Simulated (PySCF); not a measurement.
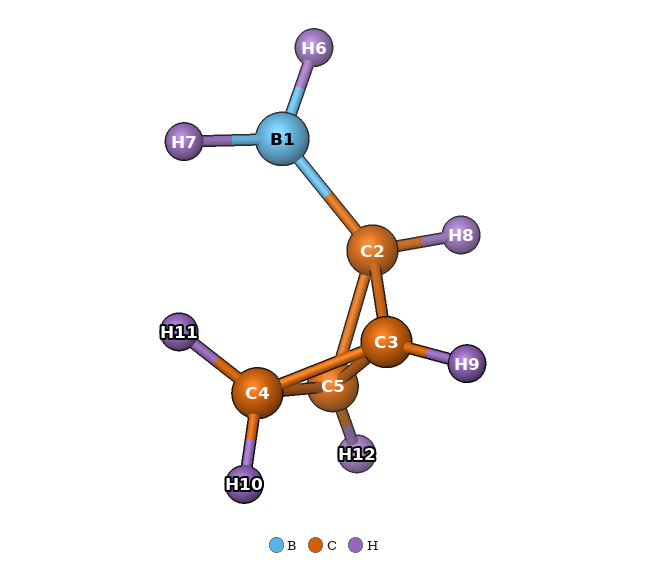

The computed structure is the end point of a GFN2-xTB optimisation. No frequency run is at hand to confirm it as a minimum. Properties computed with delta-SCF UKS SCAN, pcX-2 on the ionised atom, pcseg-1 elsewhere, spin-free X2C (PySCF 2.14.0).

Give the core-electron binding energies (to vacuum) of B1 1s, C2 1s, C3 1s, C4 1s.

| atom | level | binding energy (eV) |
| --- | --- | --- |
| B1 | 1s | 195.5 |
| C2 | 1s | 290.5 |
| C3 | 1s | 290.9 |
| C4 | 1s | 290.9 |

The geometry is semi-empirical. Around B such bond lengths and angles can be off by a tenth of an ångström or more and by several degrees, and values that hang on the shape move with them.

Time and hardware: the PySCF run behind this (12 atoms in its input) took 29 s on one thread of Arm Neoverse V2, with a peak memory of 0.43 GiB. The host was shared with other jobs, which can slow a run.
